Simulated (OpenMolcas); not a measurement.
# A workflow on BI3 (boron triiodide)

Aim: the energy (singlet BI3, HF/ANO-RCC-MB), then the energy (singlet BI3, CASSCF(8,8)/ANO-RCC-VDZ), then a single-point energy (singlet BI3, CASPT2(8,8)/ANO-RCC-VDZ), then a single-point energy (singlet BI3, CASPT2(8,8)/ANO-RCC-VDZ) of BI3. 

The calculation is run with OpenMolcas 26.06.

### 1 The system as given

BI3: 4 atoms, total charge 0, spin state singlet. As SMILES, `IB(I)I`. Geometry: relaxed at PBE0-D4/def2-TZVP.

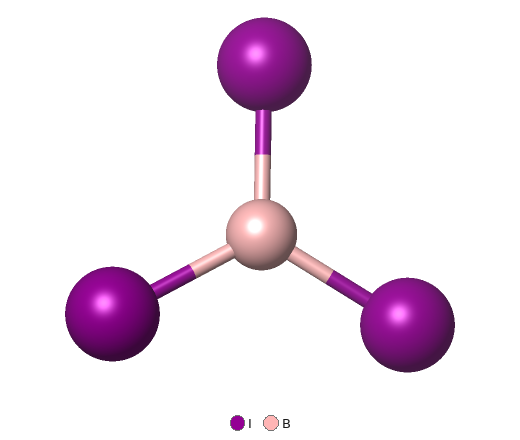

The structure, seen from a chosen angle (iodine purple, boron pink).

### 2 The energy at HF/ANO-RCC-MB (DKH2) (run 1)

Contents of step1.input:

```
&GATEWAY
Coord
4
angstrom
I       -1.308500      -0.295200       1.615600
B        0.013900      -0.015100      -0.005100
I        1.876800      -1.006300      -0.030300
I       -0.526500       1.256300      -1.600500
Basis
ANO-RCC-MB
Group
NoSym
&SEWARD
&SCF
PrOrbitals
0
```

Started as:

```
$ export MOLCAS_MEM=1860
$ pymolcas step1.input > step1.log
```

Log:

```text
--- Start Module: gateway ---
[...]
--- Stop Module: gateway /rc=_RC_ALL_IS_WELL_ ---
--- Start Module: seward ---
[...]
      Basis functions           86
--- Stop Module: seward /rc=_RC_ALL_IS_WELL_ ---
[...]
--- Start Module: scf ---
[...]
       Convergence after  11 Iterations
[...]
::    Total SCF energy                             -21357.2429314933
[...]
      Total spin, S                                     0.0000000000
[...]
      Total electronic charge=  164.000000
      Total            charge=   -0.000000
[...]
      Dipole Moment (debye):
      Origin of the operator (angstrom)=    0.0139   -0.0151   -0.0051
                   X=  2.3317E-04               Y= -1.1394E-04               Z= -7.9940E-05           Total=  2.7156E-04
      Quadrupole Moment (debye*angstrom):
[...]
--- Stop Module: scf /rc=_RC_ALL_IS_WELL_ ---
[...]
```

Wall time 21 s (1 thread of Arm Neoverse V2, shared host); peak memory 0.52 GiB.

### 3 A single-point energy at CASSCF(8,8)/ANO-RCC-VDZ (DKH2, RICD fitting) (run 2)

Contents of step2.input:

```
&GATEWAY
  Coord
  4
  angstrom
  I       -1.308500      -0.295200       1.615600
  B        0.013900      -0.015100      -0.005100
  I        1.876800      -1.006300      -0.030300
  I       -0.526500       1.256300      -1.600500
  Basis=ANO-RCC-MB
  Group=NoSym

&SEWARD

&RASSCF
  FileOrb=$CurrDir/step1.ScfOrb
  Spin=1
  Nactel=8 0 0
  Inactive=78
  Ras2=8
  OrbListing=Nothing
>>> COPY $Project.RunFile RUNFIL1
>>> COPY $Project.RasOrb INPORB

&GATEWAY
  Coord
  4
  angstrom
  I       -1.308500      -0.295200       1.615600
  B        0.013900      -0.015100      -0.005100
  I        1.876800      -1.006300      -0.030300
  I       -0.526500       1.256300      -1.600500
  Basis=ANO-RCC-VDZ
  Group=NoSym
  RICD

&SEWARD
>>> COPY $Project.RunFile RUNFIL2

&EXPBAS

&RASSCF
  FileOrb=$Project.ExpOrb
  Spin=1
  Nactel=8 0 0
  Inactive=78
  Ras2=8
  OrbListing=Nothing
  OrbAppear=Compact
```

Started as:

```
$ export MOLCAS_MEM=1860
$ pymolcas step2.input > step2.log
```

Log:

```text
--- Start Module: gateway ---
[...]
--- Stop Module: gateway /rc=_RC_ALL_IS_WELL_ ---
[...]
      Basis functions           86
[...]
      Number of active orbitals                  8
[...]
      Spin quantum number                      0.0
[...]
      Active orbitals                            8
[...]
      Number of CSFs                          1764
[...]
      Number of root(s) required                 1
[...]
      Convergence after 34 iterations
[...]
      printout of CI-coefficients larger than  0.05 for root  1
      energy=  -21357.309385
      conf/sym  11111111     Coeff  Weight
             1  22220000   0.96977 0.94044
            23  22200020  -0.06423 0.00413
            32  22ud0ud0   0.07592 0.00576
            41  2u2du0d0   0.05139 0.00264
            56  u22d00ud   0.05265 0.00277
            58  22022000  -0.05202 0.00271
[...]
      Natural orbitals and occupation numbers for root  1
      sym 1:   1.969096   1.973092   1.965554   1.969091   0.032276   0.034959   0.027968   0.027964
      ************************************************************************************************************************
      *                                                    Final results                                                     *
[...]
::    RASSCF root number  1 Total energy: -21357.30938516
[...]
      Basis functions          102
[...]
--- Start Module: expbas ---
[...]
--- Stop Module: expbas /rc=_RC_ALL_IS_WELL_ ---
--- Start Module: rasscf ---
[...]
      Convergence after 15 iterations
[...]
      Natural orbitals and occupation numbers for root  1
      sym 1:   1.968921   1.977040   1.964553   1.968920   0.028060   0.034985   0.028761   0.028760
      ************************************************************************************************************************
      *                                                    Final results                                                     *
[...]
::    RASSCF root number  1 Total energy: -21357.36008188
[...]
      Total electronic charge=  164.000000
      Total            charge=   -0.000000
[...]
      Dipole Moment (debye):
      Origin of the operator (angstrom)=    0.0139   -0.0151   -0.0051
                   X=  2.7647E-04               Y= -1.0325E-04               Z= -7.1765E-05           Total=  3.0372E-04
      Quadrupole Moment (debye*angstrom):
[...]
--- Stop Module: rasscf /rc=_RC_ALL_IS_WELL_ ---
[...]
```

Run time: 50 s. Hardware: 1 thread of Arm Neoverse V2, shared host; peak memory 0.52 GiB.

Run 3 isn't shown in full; the table further down has it.

### 4 The distorted shape: the energy at CASPT2(8,8)/ANO-RCC-VDZ (DKH2, RICD fitting, ipea shift 0.25 Eh, pt2 variant SS) (run 4)

Contents of step4.inp:

```
&GATEWAY
  Coord
  4
  angstrom
  I       -4.102819       1.191584       1.653400
  B       -2.780419       1.471684       0.032700
  I        1.876800      -1.006300      -0.030300
  I       -3.320819       2.743084      -1.562700
  Basis=ANO-RCC-VDZ
  Group=NoSym
  RICD

&SEWARD

&RASSCF
  FileOrb=$CurrDir/step2.RasOrb
  Spin=1
  Nactel=8 0 0
  Inactive=78
  Ras2=8
  OrbListing=Nothing
  OrbAppear=Compact

&CASPT2
  Imaginary=0.2
```

Started as:

```
$ export MOLCAS_MEM=1860
$ pymolcas step4.inp > step4.log
```

Log:

```text
--- Start Module: gateway ---
[...]
--- Stop Module: gateway /rc=_RC_ALL_IS_WELL_ ---
[...]
      Basis functions          102
[...]
--- Start Module: rasscf ---
[...]
      Number of active orbitals                  8
[...]
      Spin quantum number                      0.0
[...]
      Active orbitals                            8
[...]
      Number of CSFs                          1764
[...]
      Number of root(s) required                 1
[...]
      Convergence after 23 iterations
[...]
      printout of CI-coefficients larger than  0.05 for root  1
      energy=  -21357.264386
      conf/sym  11111111     Coeff  Weight
             1  22220000  -0.71321 0.50867
            36  22ud00ud   0.05805 0.00337
            67  22020002   0.05006 0.00251
            99  ud22ud00   0.05652 0.00319
           110  02220200   0.66311 0.43972
           764  02ud02ud  -0.05402 0.00292
      Natural orbitals and occupation numbers for root  1
      sym 1:   1.070647   1.975661   1.963013   1.968060   0.034874   0.927007   0.028861   0.031878
      ************************************************************************************************************************
      *                                                    Final results                                                     *
[...]
::    RASSCF root number  1 Total energy: -21357.26438583
[...]
      Total electronic charge=  164.000000
      Total            charge=   -0.000000
[...]
      Dipole Moment (debye):
      Origin of the operator (angstrom)=   -1.8751    0.9901    0.0205
                   X= -1.5720E-01               Y=  8.3696E-02               Z=  2.0569E-03           Total=  1.7810E-01
      Quadrupole Moment (debye*angstrom):
[...]
--- Stop Module: rasscf /rc=_RC_ALL_IS_WELL_ ---
[...]
--- Start Module: caspt2 ---
[...]
      E2 (Variational):          -0.0839290568
      Total energy:          -21357.3483148921
[...]
      Reference weight:           0.95744
[...]
::    CASPT2 Root  1     Total energy: -21357.34831489
[...]
--- Stop Module: caspt2 /rc=_RC_ALL_IS_WELL_ ---
[...]
```

Wall time 26 s (1 thread of Arm Neoverse V2, shared host); peak memory 0.36 GiB.

### 5 The series

| run | level | integral approximation | active rule | partner | energy (Eh) | dipole moment (D) of the reference | wall time |
| --- | --- | --- | --- | --- | --- | --- | --- |
| 1 | HF/ANO-RCC-MB (DKH2) | none | – | base | -21357.242931 | 0.00 | 21 s |
| 2 | CASSCF(8,8)/ANO-RCC-VDZ (DKH2, RICD fitting) | RICD | frontier window | base | -21357.360082 | 0.00 | 50 s |
| 3 | CASPT2(8,8)/ANO-RCC-VDZ (DKH2, RICD fitting, ipea shift 0.25 Eh, pt2 variant SS) | RICD | frontier window | base | -21357.452175 | 0.00 | 21 s |
| 4 | CASPT2(8,8)/ANO-RCC-VDZ (DKH2, RICD fitting, ipea shift 0.25 Eh, pt2 variant SS) | RICD | frontier window | B2–I3 5.28 Å | -21357.348315 | 0.18 | 26 s |

### 6 Results

| quantity | value |
| --- | --- |
| distorted shape: total energy | -21357.34831 Eh |
| distorted shape: dipole moment (CASSCF density) | 0.18 D |
| energy change with the B2–I3 bond stretched from 2.110 to 5.276 Å | 2.826 eV |

What this shows: With the B2–I3 bond stretched from 2.110 to 5.276 Å the energy rises by 2.83 eV (65 kcal/mol). The first shape isn't relaxed at this level, so the change isn't measured from a minimum. In run 1 the basis is minimal, so the values are rough. All runs together took 2 min, the longest 50 s.
